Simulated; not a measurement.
AlCl$_{3}$···AlH$_{3}$O

```yaml
atoms:
  - { symbol: Al, position_ang: [0.2653, 0.1190, -0.0577] }
  - { symbol: Cl, position_ang: [-0.4495, 0.4390, 1.9939] }
  - { symbol: Cl, position_ang: [2.0723, 0.9446, -0.7272] }
  - { symbol: Cl, position_ang: [-1.1174, -0.7559, -1.4339] }
  - { symbol: O, position_ang: [0.2863, -2.6257, 1.0282] }
  - { symbol: Al, position_ang: [-0.9637, -3.3017, -0.0240] }
  - { symbol: H, position_ang: [-0.3726, -4.0543, -1.2786] }
  - { symbol: H, position_ang: [-2.4741, -3.2959, 0.4515] }
  - { symbol: H, position_ang: [0.0006, -2.0923, 1.8089] }
```

Not at a stationary point (largest force 1.4 eV/Å).

All numbers below come from RKS B3LYP-D4/cc-pVDZ.

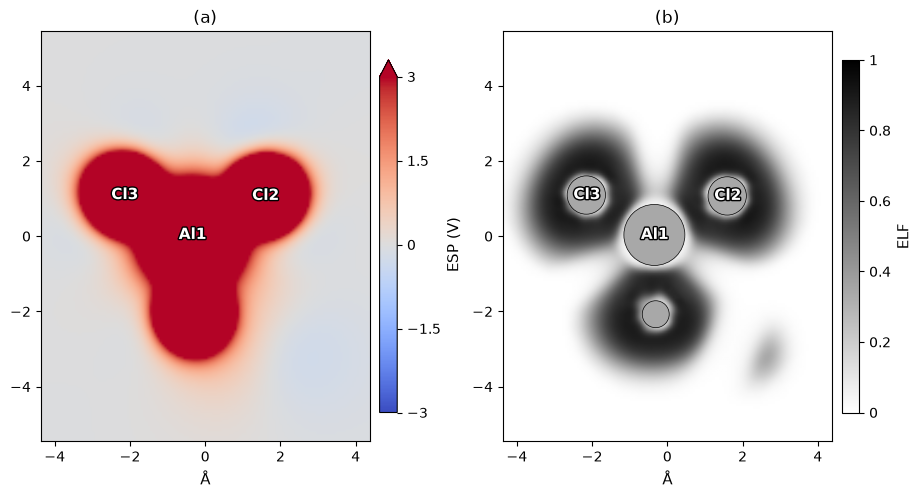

Figure 1. (a) electrostatic potential; (b) ELF on the plane of atoms Cl2, Al1 and Cl3. Grey discs cover the atomic cores in the ELF map.

Question: Interpret the plot.

Answer: Atoms in the plane: Al and Cl.
Al–Cl (2.10 Å): the ELF peaks at about 0.85 in the valence shell of Cl, 0.9 Å from its nucleus, and is about 0.80 at the midpoint.
Al–Cl (2.20 Å): the ELF peaks at about 0.85 in the valence shell of Cl, 1.0 Å from its nucleus, and is about 0.80 at the midpoint.
The ELF also peaks beside Cl4, Cl2 and Cl3, away from the bonds: lone-pair regions.
The potential has no marked negative region in this plane.

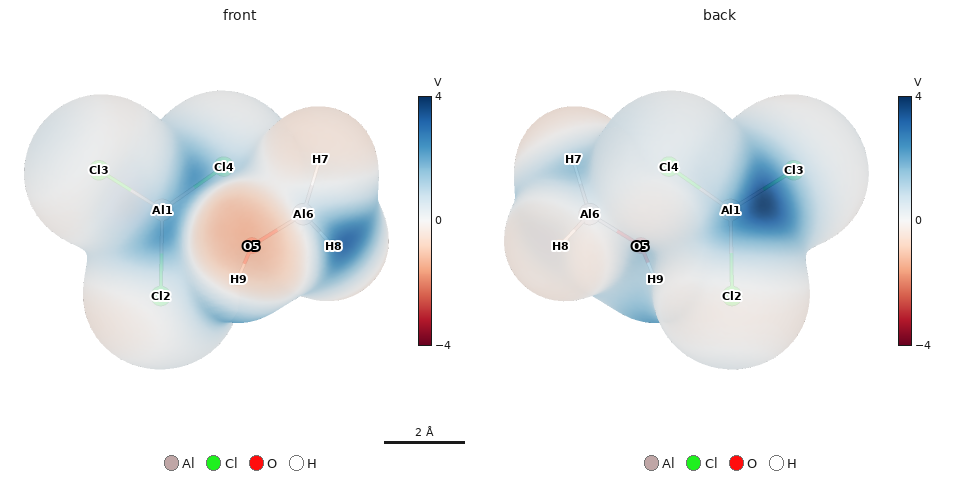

Figure 2. The molecular electrostatic potential painted on the density surface at 0.002 e/bohr³, seen from the front and from behind; the colour scale runs from red (negative) to blue (positive).

Question: Where is the surface potential most negative and most positive?

Answer: The most negative region (about −1.3 V, or −30 kcal/mol for a unit charge) lies over O5, the most positive (about +3.4 V, or +78 kcal/mol for a unit charge) over Al1. Cl4 shows a σ-hole: about +0.6 V, or +14 kcal/mol for a unit charge at the tip opposite its bond, against about +0.2 V on its flanks. O5 is a likely acceptor of a hydrogen bond.

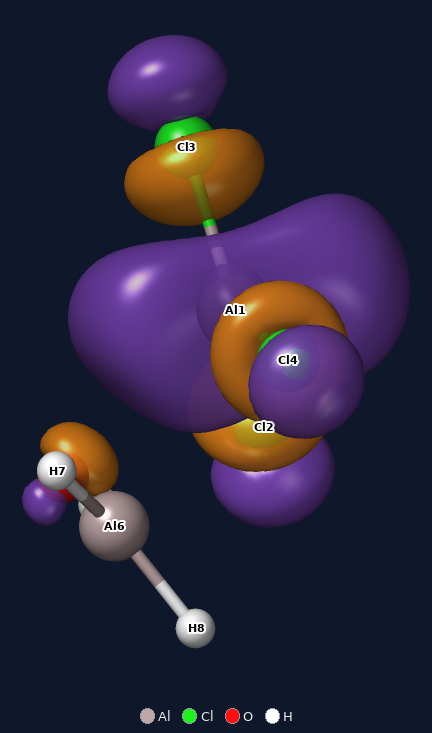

Figure 3. One frontier orbital at ±0.1 Å⁻³ᐟ² (orange and purple are the two phases), seen at an oblique angle.

Question: Which orbital is it: HOMO or LUMO?

Answer: The LUMO, at −2.01 eV. By Hirshfeld shares it lies mainly on Al1 (about 45 %), Cl3 (about 15 %), Cl2 (about 15 %) and Cl4 (about 15 %).

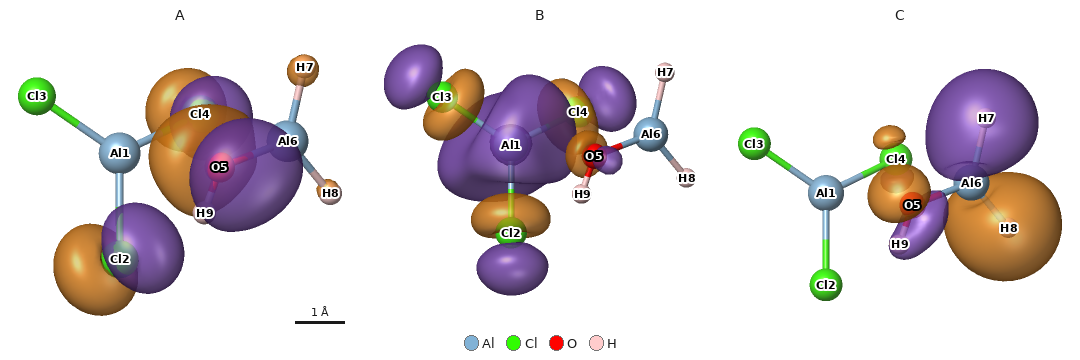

Figure 4. Three frontier orbitals at ±0.08 Å⁻³ᐟ² (orange and purple are the two phases), in no order.

Question: Order the three orbitals by energy and name them.

Answer: A is the HOMO−1 (−8.89 eV). It lies mainly on O5 (about 60 %), Cl2 (about 15 %) and Cl4 (about 10 %). C is the HOMO (−8.22 eV). It lies mainly on H8 (about 30 %), Al6 (about 30 %), H7 (about 25 %) and O5 (about 10 %). B is the LUMO (−2.01 eV). Its weight (Hirshfeld) is mainly on Al1 (about 45 %), Cl3 (about 15 %), Cl2 (about 15 %) and Cl4 (about 15 %).

Question: What is the HOMO–LUMO gap?

Answer: 6.21 eV between the orbital energies.

Cost: the B3LYP-D4/cc-pVDZ relaxation behind this (9 atoms in its input) took 19 s of wall time on 4 threads of AMD EPYC 9R45 (Zen 5), with a peak memory of 0.37 GiB. Command: `dft run input.yaml --threads 4 --pin off --max-ram 5120MiB --backend cpu --events-out ev --progress --plain --runs-dir out`. The host was shared, and the program was a development build.
